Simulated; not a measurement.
## 2H-TaSeTe monolayer in a perpendicular field

What dipole does a perpendicular field induce in the 2H-TaSeTe monolayer? A positive field points along +c.

Main program and level: unnamed code; plane-wave DFT, PBE-D3(BJ), built-in PAW (set soft_1); PAW set soft_1, in the first sound run; inputs show where later runs differ.

## (1) The starting structure

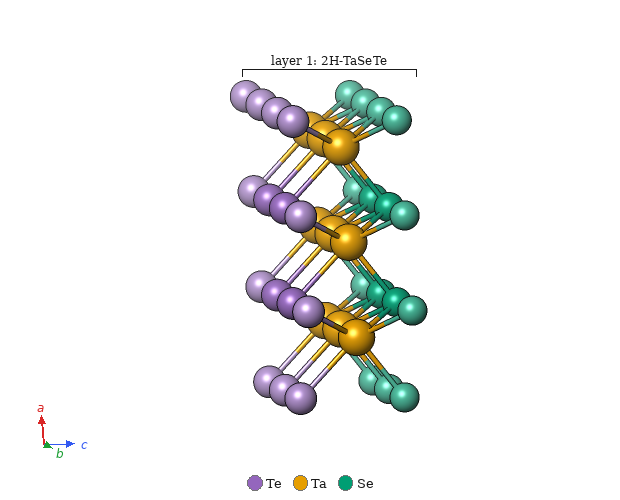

Start, viewed from the side, with the c axis across the page; tellurium purple, tantalum orange, selenium teal. 2×2×1 cells are drawn. Some periodic images of atoms are drawn too.

The cell holds 3 atoms: 1 Te, 1 Ta and 1 Se. Its edges and angles: a = 3.722 Å, b = 3.722 Å, c = 38.407 Å, α = 90.0°, β = 90.0°, γ = 120.0°. Vacuum lies along c.

Structure file:

```cif
data_structure
_symmetry_space_group_name_H-M 'P 1'
_symmetry_Int_Tables_number 1
_cell_length_a 3.7223
_cell_length_b 3.7223
_cell_length_c 38.4074
_cell_angle_alpha 90.000
_cell_angle_beta 90.000
_cell_angle_gamma 120.000
_cell_volume 460.85
loop_
_atom_site_label
_atom_site_type_symbol
_atom_site_fract_x
_atom_site_fract_y
_atom_site_fract_z
_atom_site_occupancy
Te1 Te 0.33333 0.66667 0.45174 1
Ta2 Ta 0.00000 0.00000 0.50359 1
Se3 Se 0.33333 0.66667 0.54826 1
```

## (2) Relaxation

The starting cell is a guess, so the in-plane lattice and the atoms are relaxed first, with the slab cut off from its images along the normal.

Input file input.yaml:

```yaml
crystal:
  lattice:
    - [3.72226, 0.0, 0.0]
    - [-1.86113, 3.2235717195, 0.0]
    - [0.0, 0.0, 38.4074418531]
  atoms:
    - { symbol: Te, position: [0.3333333333, 0.6666666667, 0.4517353711] }
    - { symbol: Ta, position: [0.0, 0.0, 0.5035900551] }
    - { symbol: Se, position: [0.3333333333, 0.6666666667, 0.5482646289] }
  periodic: [true, true, false]
kpoints:
  mp_grid: { grid: [12, 12, 1] }
hamiltonian:
  xc: pbe
  dispersion: d3bj
  pseudopotentials: { kind: paw, paw: { folder: soft_1 } }
scf:
  occupations: { method: fermi_dirac, width: 0.05 }
  convergence: { dr2_threshold: 1.0e-09 }
relax:
  f_tol: 0.004
  max_steps: 90
  cell: {}
output:
  write_potential: true
  write_density: true
  volumetric_format: npy
```

Command:

```
> dft run input.yaml --threads 4 --pin off --max-ram 6144MiB --backend cpu --events-out ev --progress --plain --runs-dir out
```

Numbers of over 12 decimals in the logs are rounded to 6 here.

The program printed:

```text
Warning: relax.cell: scf.convergence.dr2_threshold = 1e-9 eV is looser than the 1.5966452377e-10 eV advised for a relaxation that steers and ends on the stress (1e-10 eV for each atom of the cell: 3, times the square of relax.cell.stress_2d_tol = 0.05 N/m over 13.7 Å (the atoms' height at the walk's start and 5 Å past either face), 3.648e-2 GPa, over a crystal's default 0.05). What an SCF threshold leaves in a stress goes as its square root, and in the free energy as the threshold itself, and one threshold admits the most on a small cell: [figures from the program's tests cut] Set scf.convergence.dr2_threshold to 1.5966452377e-10 eV or tighter. [rest of the remark cut]
Engine: dft, aarch64-unknown-linux-gnu
Pseudopotentials: kind: paw
Pseudopotential: Te, paw, valence charge 16, recommended cutoff 420 eV (normal), soft_1/Te.paw
Pseudopotential: Ta, paw, valence charge 13, recommended cutoff 420 eV (normal), soft_1/Ta.paw
Pseudopotential: Se, paw, valence charge 16, recommended cutoff 420 eV (normal), soft_1/Se.paw
Functional definition: PBE
  parameter kappa = 0.804
  parameter beta = 0.066725
  exchange = pbe_x(kappa = kappa, mu = beta*pi^2/3)
  correlation = pbe_c(beta = beta)
Crystal: 3 atoms, lattice volume = 460.850 Å³
Basis set: ecut = 420 eV, 9033 PW (Γ), exchange–correlation on 50×50×540 points (8 copies of the dense FFT grid, shifted against one another)
Bands: 27, of which v1, the nominal top of the filled ones, is band 23 counted from 1 (22 counted from 0)
Symmetry: 6 space group operations
Space group: P3m1 (ITA 156), of the structure as read, at distance tolerance 7.7e-5 Å
k-points: 19 of 144 (time reversal used)
Non-local potential: Te, projectors of the file, l = 0: 2, l = 1: 2, l = 2: 2, l = 3: 1
Non-local potential: Ta, projectors of the file, l = 0: 3, l = 1: 2, l = 2: 2, l = 3: 1
Non-local potential: Se, projectors of the file, l = 0: 2, l = 1: 2, l = 2: 3, l = 3: 1
PAW form: soft (Blöchl's): semilocal exchange-correlation on the pseudo side does not see the compensation charge
PAW one-centre angular grid: Te, 590 points (default); XC on 64 Gauss nodes
PAW one-centre angular grid: Ta, 590 points (default); XC on 64 Gauss nodes
PAW one-centre angular grid: Se, 590 points (default); XC on 64 Gauss nodes
Initial density: superposition of atomic densities (neutral atoms: chi_scale 0, normalization atom)
Initial wavefunctions: pseudopotential atomic-orbital guess
Functional: x = pbe(κ = 0.804, μ = 0.219515), c = pbe(β = 0.066725)
SCF iter   1: F=—  HF=-22384.971331 eV  |F-HF|=—  |Δ(HF+E_count)|=         —  Δρ=1.42e-2  dr2=1.60e0  ethr=3.10e-3  ⟨swp⟩=15.5  Hψ=3512  notcnv=0
preconditioner: auto → LDOS  [metal: Δε(μ)=0.079 eV  Ē_g=7.335 eV  σ=0.050 eV  W_gap=0.36  n_scr=22 (ndim 8)  ℏωp=7.1 eV  f_vac=0.793  D(μ)=3.02/eV (n_scr^D=12)  β→1.0]
SCF iter   2: F=—  HF=-22384.646804 eV  |F-HF|=—  |Δ(HF+E_count)|=   3.25e-1  Δρ=6.73e-3  dr2=4.81e-1  ethr=3.10e-3  ⟨swp⟩=4.3  Hψ=1293  notcnv=0
SCF iter   3: F=—  HF=-22384.617599 eV  |F-HF|=—  |Δ(HF+E_count)|=   2.92e-2  Δρ=3.30e-3  dr2=1.14e-1  ethr=1.07e-3  ⟨swp⟩=3.6  Hψ=1080  notcnv=0
SCF iter   4: F=—  HF=-22384.604261 eV  |F-HF|=—  |Δ(HF+E_count)|=   1.33e-2  Δρ=1.50e-3  dr2=1.88e-2  ethr=2.52e-4  ⟨swp⟩=3.1  Hψ=903  notcnv=0
SCF iter   5: F=—  HF=-22384.599740 eV  |F-HF|=—  |Δ(HF+E_count)|=   4.52e-3  Δρ=3.14e-4  dr2=1.24e-3  ethr=4.17e-5  ⟨swp⟩=3.4  Hψ=1013  notcnv=0
SCF iter   6: F=—  HF=-22384.599654 eV  |F-HF|=—  |Δ(HF+E_count)|=   8.66e-5  Δρ=7.98e-5  dr2=3.46e-5  ethr=2.75e-6  ⟨swp⟩=3.4  Hψ=989  notcnv=0
SCF iter   7: F=—  HF=-22384.599673 eV  |F-HF|=—  |Δ(HF+E_count)|=   1.97e-5  Δρ=2.78e-5  dr2=6.14e-6  ethr=7.70e-8  ⟨swp⟩=3.5  Hψ=1070  notcnv=0
SCF iter   8: F=—  HF=-22384.599679 eV  |F-HF|=—  |Δ(HF+E_count)|=   5.57e-6  Δρ=8.50e-6  dr2=3.71e-7  ethr=1.36e-8  ⟨swp⟩=3.2  Hψ=918  notcnv=0
SCF iter   9: F=—  HF=-22384.599693 eV  |F-HF|=—  |Δ(HF+E_count)|=   1.40e-5  Δρ=2.07e-6  dr2=2.94e-8  ethr=8.25e-10  ⟨swp⟩=3.6  Hψ=1057  notcnv=0
SCF iter  10: F=—  HF=-22384.599693 eV  |F-HF|=—  |Δ(HF+E_count)|=   5.91e-8  Δρ=6.58e-7  dr2=2.11e-9  ethr=6.53e-11  ⟨swp⟩=2.9  Hψ=1029  notcnv=0
SCF iter  11: F=-22384.599693 eV  HF=-22384.599693 eV  |F-HF|=1.70e-9  |Δ(HF+E_count)|=   1.05e-8  Δρ=1.63e-7  dr2=1.60e-10  ethr=2.22e-12  ⟨swp⟩=12.6  Hψ=3861  notcnv=0
SCF 1 converged in 11 iterations: F = -22384.599693 eV  dr2 = 1.60e-10
  greatest PAW one-centre occupation: 1.000 electrons in one spin orbital (limit 2), on the Se atom at site 2 (counted from 0), in its partial waves of l = 2
relax step   1: F+E_penalty+E_count = -22384.59969309 eV  Δ(F+E_penalty+E_count) = +0.000e0 eV  max|allowed force component| = 1.888e0 eV/Å  Δτ_max = 0.0000 Å  P = -7.211 N/m  Ω = 460.850 Å³  fix = [c, alpha, beta]  reactions: c +0.000 N/m  (11 SCF iters, accepted)
Crystal: 3 atoms, lattice volume = 451.217 Å³
Basis set: ecut = 420 eV, 8817 PW (Γ), exchange–correlation on 50×50×540 points (8 copies of the dense FFT grid, shifted against one another)
Initial density: handed on by an earlier stage of this run
Initial wavefunctions: those handed on with the density
iter 1 solved again at ethr=8.09e-4 eV; its pass at ethr=3.10e-3 eV (dr2=3.64e-1 eV) is discarded
SCF iter   1: F=—  HF=-22384.996295 eV  |F-HF|=—  |Δ(HF+E_count)|=         —  Δρ=5.56e-3  dr2=3.64e-1  ethr=8.09e-4  ⟨swp⟩=2.0  Hψ=4361  notcnv=0
preconditioner: auto → LDOS  [metal: Δε(μ)=0.015 eV  Ē_g=7.419 eV  σ=0.050 eV  W_gap=0.07  n_scr=22 (ndim 8)  ℏωp=7.2 eV  f_vac=0.809  D(μ)=3.50/eV (n_scr^D=14)  β→1.0]
SCF iter   2: F=—  HF=-22384.939338 eV  |F-HF|=—  |Δ(HF+E_count)|=   5.70e-2  Δρ=2.04e-3  dr2=2.79e-2  ethr=8.09e-4  ⟨swp⟩=3.0  Hψ=795  notcnv=0
SCF iter   3: F=—  HF=-22384.940878 eV  |F-HF|=—  |Δ(HF+E_count)|=   1.54e-3  Δρ=9.44e-4  dr2=1.58e-2  ethr=6.19e-5  ⟨swp⟩=3.4  Hψ=1054  notcnv=0
SCF iter   4: F=—  HF=-22384.939134 eV  |F-HF|=—  |Δ(HF+E_count)|=   1.74e-3  Δρ=4.49e-4  dr2=4.18e-3  ethr=3.50e-5  ⟨swp⟩=3.2  Hψ=1012  notcnv=0
SCF iter   5: F=—  HF=-22384.938726 eV  |F-HF|=—  |Δ(HF+E_count)|=   4.08e-4  Δρ=1.19e-4  dr2=1.09e-4  ethr=9.28e-6  ⟨swp⟩=3.0  Hψ=839  notcnv=0
SCF iter   6: F=—  HF=-22384.938753 eV  |F-HF|=—  |Δ(HF+E_count)|=   2.71e-5  Δρ=3.31e-5  dr2=1.08e-5  ethr=2.43e-7  ⟨swp⟩=3.7  Hψ=1166  notcnv=0
SCF iter   7: F=—  HF=-22384.938756 eV  |F-HF|=—  |Δ(HF+E_count)|=   3.54e-6  Δρ=1.03e-5  dr2=9.80e-7  ethr=2.40e-8  ⟨swp⟩=2.8  Hψ=996  notcnv=0
SCF iter   8: F=—  HF=-22384.938769 eV  |F-HF|=—  |Δ(HF+E_count)|=   1.25e-5  Δρ=3.39e-6  dr2=5.28e-8  ethr=2.18e-9  ⟨swp⟩=3.0  Hψ=1103  notcnv=0
[...]
iter 1 solved again at ethr=1.04e-4 eV; its pass at ethr=3.10e-3 eV (dr2=4.67e-2 eV) is discarded
SCF iter   1: F=—  HF=-22385.072570 eV  |F-HF|=—  |Δ(HF+E_count)|=         —  Δρ=1.74e-3  dr2=5.07e-2  ethr=1.04e-4  ⟨swp⟩=3.1  Hψ=4385  notcnv=0
preconditioner: auto → LDOS  [metal: Δε(μ)=0.059 eV  Ē_g=7.670 eV  σ=0.050 eV  W_gap=0.28  n_scr=22 (ndim 8)  ℏωp=7.4 eV  f_vac=0.801  D(μ)=3.08/eV (n_scr^D=14)  β→1.0]
SCF iter   2: F=—  HF=-22385.068982 eV  |F-HF|=—  |Δ(HF+E_count)|=   3.59e-3  Δρ=1.09e-3  dr2=1.97e-2  ethr=1.04e-4  ⟨swp⟩=3.9  Hψ=1132  notcnv=0
SCF iter   3: F=—  HF=-22385.065893 eV  |F-HF|=—  |Δ(HF+E_count)|=   3.09e-3  Δρ=2.74e-4  dr2=1.42e-3  ethr=4.38e-5  ⟨swp⟩=2.6  Hψ=962  notcnv=0
SCF iter   4: F=—  HF=-22385.065790 eV  |F-HF|=—  |Δ(HF+E_count)|=   1.03e-4  Δρ=7.09e-5  dr2=5.21e-5  ethr=3.16e-6  ⟨swp⟩=3.9  Hψ=1091  notcnv=0
SCF iter   5: F=—  HF=-22385.065784 eV  |F-HF|=—  |Δ(HF+E_count)|=   5.56e-6  Δρ=2.69e-5  dr2=1.01e-5  ethr=1.16e-7  ⟨swp⟩=3.1  Hψ=1034  notcnv=0
SCF iter   6: F=—  HF=-22385.065792 eV  |F-HF|=—  |Δ(HF+E_count)|=   8.00e-6  Δρ=9.17e-6  dr2=8.77e-7  ethr=2.25e-8  ⟨swp⟩=2.4  Hψ=713  notcnv=0
SCF iter   7: F=—  HF=-22385.065805 eV  |F-HF|=—  |Δ(HF+E_count)|=   1.24e-5  Δρ=2.41e-6  dr2=7.21e-8  ethr=1.95e-9  ⟨swp⟩=3.1  Hψ=834  notcnv=0
SCF iter   8: F=—  HF=-22385.065805 eV  |F-HF|=—  |Δ(HF+E_count)|=   4.30e-8  Δρ=8.03e-7  dr2=4.74e-9  ethr=1.60e-10  ⟨swp⟩=3.4  Hψ=970  notcnv=0
SCF iter   9: F=-22385.065805 eV  HF=-22385.065805 eV  |F-HF|=3.00e-9  |Δ(HF+E_count)|=   1.78e-8  Δρ=2.62e-7  dr2=4.50e-10  ethr=2.22e-12  ⟨swp⟩=13.4  Hψ=4147  notcnv=0
SCF 3 converged in 9 iterations: F = -22385.065805 eV  dr2 = 4.50e-10
relax step   3: F+E_penalty+E_count = -22385.06580488 eV  Δ(F+E_penalty+E_count) = -1.270e-1 eV  max|allowed force component| = 1.502e-1 eV/Å  Δτ_max = 0.0782 Å  P = -0.750 N/m  Ω = 424.308 Å³  energy of the carried Pulay correction = +8.575e-4 eV  fix = [c, alpha, beta]  reactions: c -0.000 N/m  (9 SCF iters, accepted)
[...]
relax step   4: F+E_penalty+E_count = -22385.07005520 eV  Δ(F+E_penalty+E_count) = -4.250e-3 eV  max|allowed force component| = 2.335e-2 eV/Å  Δτ_max = 0.0115 Å  P = +0.137 N/m  Ω = 417.820 Å³  energy of the carried Pulay correction = +1.017e-3 eV  fix = [c, alpha, beta]  reactions: c +0.000 N/m  (8 SCF iters, accepted)
[...]
relax step   5: F+E_penalty+E_count = -22385.07012979 eV  Δ(F+E_penalty+E_count) = -7.459e-5 eV  max|allowed force component| = 4.535e-3 eV/Å  Δτ_max = 0.0007 Å  P = -0.010 N/m  Ω = 418.632 Å³  energy of the carried Pulay correction = +9.971e-4 eV  fix = [c, alpha, beta]  reactions: c -0.000 N/m  (7 SCF iters, accepted)
[...]
relax step   6: F+E_penalty+E_count = -22385.07013138 eV  Δ(F+E_penalty+E_count) = -1.584e-6 eV  max|allowed force component| = 1.623e-3 eV/Å  Δτ_max = 0.0004 Å  P = +0.002 N/m  Ω = 418.621 Å³  energy of the carried Pulay correction = +9.974e-4 eV  fix = [c, alpha, beta]  reactions: c +0.000 N/m  (5 SCF iters, accepted)
Basis set: ecut = 420 eV, 8091 PW (Γ), exchange–correlation on 48×48×540 points (8 copies of the dense FFT grid, shifted against one another)
Initial wavefunctions: pseudopotential atomic-orbital guess (no wavefunctions were taken with the density)
iter 1 solved again at ethr=1.10e-7 eV; its pass at ethr=3.10e-3 eV (dr2=4.95e-5 eV) is discarded
SCF iter   1: F=—  HF=-22385.069099 eV  |F-HF|=—  |Δ(HF+E_count)|=         —  Δρ=4.45e-5  dr2=1.47e-6  ethr=1.10e-7  ⟨swp⟩=7.7  Hψ=6348  notcnv=0
SCF iter   2: F=—  HF=-22385.069102 eV  |F-HF|=—  |Δ(HF+E_count)|=   3.05e-6  Δρ=9.31e-6  dr2=3.72e-7  ethr=3.26e-9  ⟨swp⟩=3.1  Hψ=1104  notcnv=0
SCF iter   3: F=—  HF=-22385.069102 eV  |F-HF|=—  |Δ(HF+E_count)|=   1.60e-7  Δρ=3.39e-6  dr2=1.13e-7  ethr=8.27e-10  ⟨swp⟩=3.0  Hψ=1096  notcnv=0
SCF iter   4: F=—  HF=-22385.069102 eV  |F-HF|=—  |Δ(HF+E_count)|=   3.08e-8  Δρ=8.32e-7  dr2=3.63e-9  ethr=2.51e-10  ⟨swp⟩=3.8  Hψ=1270  notcnv=0
SCF iter   5: F=-22385.069102 eV  HF=-22385.069102 eV  |F-HF|=2.20e-9  |Δ(HF+E_count)|=  2.00e-10  Δρ=2.08e-7  dr2=7.83e-10  ethr=2.22e-12  ⟨swp⟩=16.6  Hψ=4456  notcnv=0
SCF 7 converged in 5 iterations: F = -22385.069102 eV  dr2 = 7.83e-10
relax step   7: F+E_penalty+E_count = -22385.06910233 eV  Δ(F+E_penalty+E_count) = +1.029e-3 eV  max|allowed force component| = 1.986e-3 eV/Å  Δτ_max = 0.0000 Å  P = -0.000 N/m  Ω = 418.621 Å³  fix = [c, alpha, beta]  reactions: c -0.000 N/m  stress off target by 4.00e-4 N/m on what of the cell is left free  SCF on the basis re-selected at this cell (its energy is not comparable with the rows above)  (5 SCF iters)
basis re-selected at this cell: Δ(F+E_penalty+E_count) = +1.029e-3 eV, ΔP = -0.002 N/m vs the last step (what re-selecting the basis moved, of the pressure what is left beyond the Pulay correction that the steps carried, after the strain that the cell walked since its last selection, with what the two solves' SCF thresholds leave and, on support functions, any second-order correction that the steps lacked; it is no measure of the basis error at this ecutwfc). The dense FFT grid was sized anew with the basis: this SCF ran on 24×24×270 points, the steps before it on 25×25×270, so part of this shift can come from that change (see relax.cell in the input reference). [rest of the remark cut]
SCF converged after 5 iterations
Free energy (F): -22385.069102 eV
Harris-Foulkes:  -22385.069102 eV  (|F-HF|=2.20e-9)
Internal energy: -22385.043813 eV  (E = F + TS)
E sigma→0 (E₀):  -22385.056457 eV
Entropy (-TS):   -0.025290 eV (-8.430 meV/atom)
Fermi energy:    -4.981698 eV
--- Per-component energies (eV) ---
  E_band       = -1487.170399
  E_kinetic    = 676.393527
  E_local      = -135973.045528  (includes V_loc(G=0)·N_el)
  E_nonlocal   = -298.801678
  E_hartree    = 67611.612481
  E_xc         = -528.636893
  E_vxc        = -425.766163  (∫ρ·V_xc dr)
  E_paw        = -15107.092843  (= ΣΔE_a)
  E_vpaw       = -689.176491  (= ΣTr[D̂ρ^β])
  E_aug_tail   = -0.000192  (compensation charges beyond the density's cutoff)
  E_ewald      = 61235.546376
  E_disp       = -1.019062  (pairwise vdW)
  E_smearing   = -0.025290  (= −TS)
  E_closure    = -0.000000  (closes the sum)
  Σ components = -22385.069102   (vs F -22385.069102, Δ=0.00e0)
--- Forces (eV/Å), atoms counted from 1 ---
  atom   1  Te    -0.00000000     0.00000000    -0.00198733
  atom   2  Ta    -0.00000000     0.00000000     0.00097523
  atom   3  Se    -0.00000000    -0.00000000     0.00100717
  max |Σ_I F_I| component: 4.94e-6 eV/Å
--- 2D stress c σ (N/m, compression-positive) ---
       -0.000400      -0.000000      -0.000000
       -0.000000      -0.000400       0.000000
       -0.000000       0.000000      -0.000000
  P = ½ c Tr σ = -0.0004 N/m
--- Band table (eV; the first three rows and the last of 19) ---
  k-point 0: bands = [... 19 lower, -6.8678, -5.3917, -5.3917, -4.4341, -1.9214, -1.9214, -1.4908, -1.4908]
  k-point 1: bands = [... 19 lower, -6.8105, -5.5930, -5.5064, -4.4836, -2.1183, -1.9249, -1.8531, -1.5234]
  k-point 2: bands = [... 19 lower, -6.9860, -6.0364, -5.7086, -4.7200, -2.5665, -2.1086, -2.0331, -1.2505]
  k-point 18: bands = [... 19 lower, -8.2208, -7.9004, -6.6354, -4.4842, -3.1089, -1.8892, -1.2328, -0.0034]
  the weakly bound empty levels are not read free of the cell's end (no_gap_told)
--- Relaxed structure (6 steps of the walk, 6 accepted, 1 SCFs on fresh bases) ---
  F+E_penalty+E_count = -22385.06910233 eV   max|allowed force component| = 1.986e-3 eV/Å   (the final SCF, on the basis selected at the relaxed cell)
  cell:  # Å, volume = 418.6212 Å³
    - [3.547624, -1.2925641316244105e-17, 0]
    - [-1.773812, 3.072333, 0]
    - [0, 0, 38.4074418531]
  atoms:
    - { symbol: Te, position: [0.333333, 0.666667, 0.454157] }
    - { symbol: Ta, position: [0, -3.700743415524895e-17, 0.503952] }
    - { symbol: Se, position: [0.333333, 0.666667, 0.545482] }
```

Wall time 49 s (4 threads of Arm Neoverse V1, shared host); peak memory 0.84 GiB; 3.1 min of CPU time.

Relaxation path:

```csv
step,energy less that of the first step (eV),largest force component (eV/Å),volume (Å³)
1,0.0000,1.8877,460.85
2,-0.3391,0.5911,451.22
3,-0.4661,0.1502,424.31
4,-0.4704,0.0233,417.82
5,-0.4704,0.0045,418.63
6,-0.4704,0.0016,418.62
7*,-0.4694,0.0020,418.62
```

Relaxation steps marked * repeat the geometry before them on a plane-wave basis chosen anew for their cell, so energy and pressure can jump there.

Forces are held to the 6 operations that the run works with; a distortion that breaks them can't arise in this run.

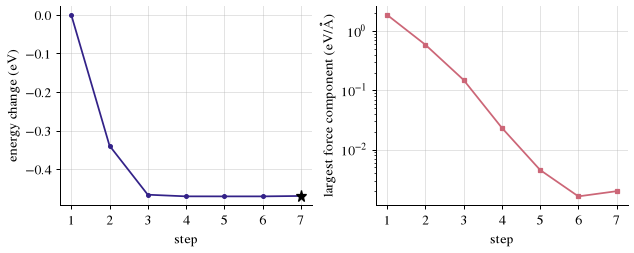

Energy and largest force along the relaxation. Stars mark steps on a basis chosen anew.

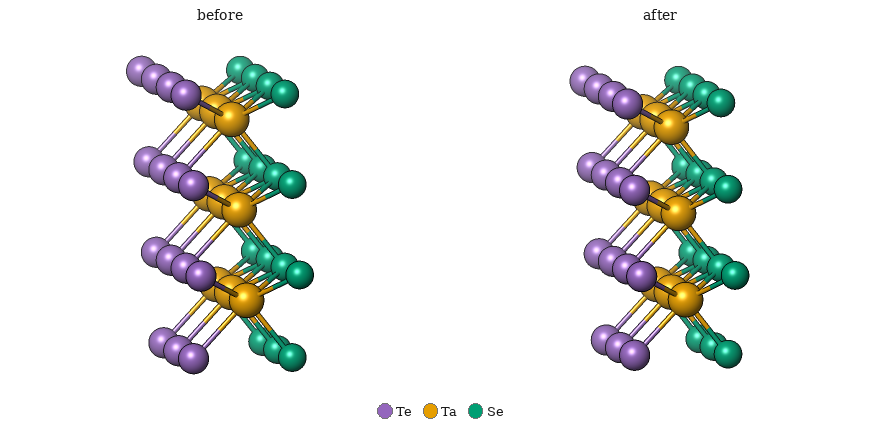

The structure before and after the relaxation, drawn at the same scale.

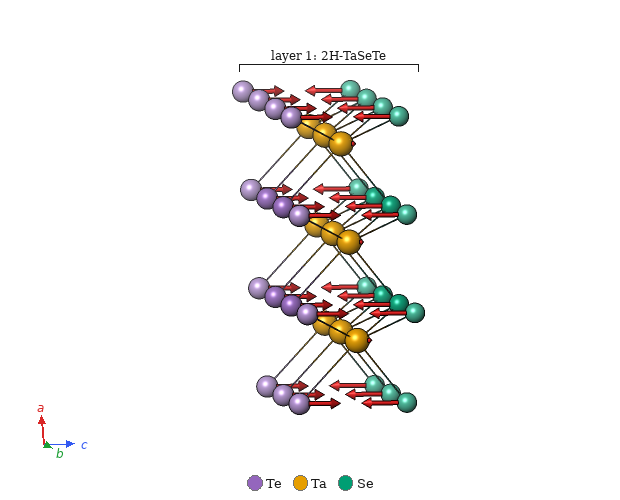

Displacements in the relaxation, exaggerated, measured against the changing cell; the longest in the cell stands for 0.11 Å. 2×2×1 cells are drawn. Some periodic images of atoms are drawn too.

```csv
cell as run,before,after,change
a (Å),3.722,3.548,-4.7 %
b (Å),3.722,3.548,-4.7 %
```

The atoms that moved most (Å, along periodic axes as changes of fractional coordinates times the final cell, across vacuum about the mean position):

```csv
atom,dx,dy,dz,length
Se3,0.000,0.000,-0.107,0.107
Te1,0.000,0.000,0.093,0.093
Ta2,0.000,0.000,0.014,0.014
```

Final coordinates:

```xyz
3
Lattice="3.5476 0.0000 0.0000 -1.7738 3.0723 0.0000 0.0000 0.0000 38.4074" Properties=species:S:1:pos:R:3
Te    0.0000    2.0482   17.4430
Ta    0.0000    0.0000   19.3555
Se    0.0000    2.0482   20.9506
```

This step gave:

```yaml
energy_at_zero_smearing: -22385.0565 eV
```

The lattice constant a goes from 3.722 to 3.548 Å.

[end of part 1 of 4]

[Logs are printed without paths, hosts, clocks, repeated set-up lines and the standing remarks that a program may print on its own settings, such as how far it seeks lower states.]

[Hosts, paths, dates, database ids (printed as entryN), source tags and the programs' standing remarks are cut or masked in the printed files.]

[Maps of the electrostatic potential energy from the program leave out the sawtooth potential of an applied field or a dipole correction, so their vacuum need not be flat; planar profiles and work functions include it.]
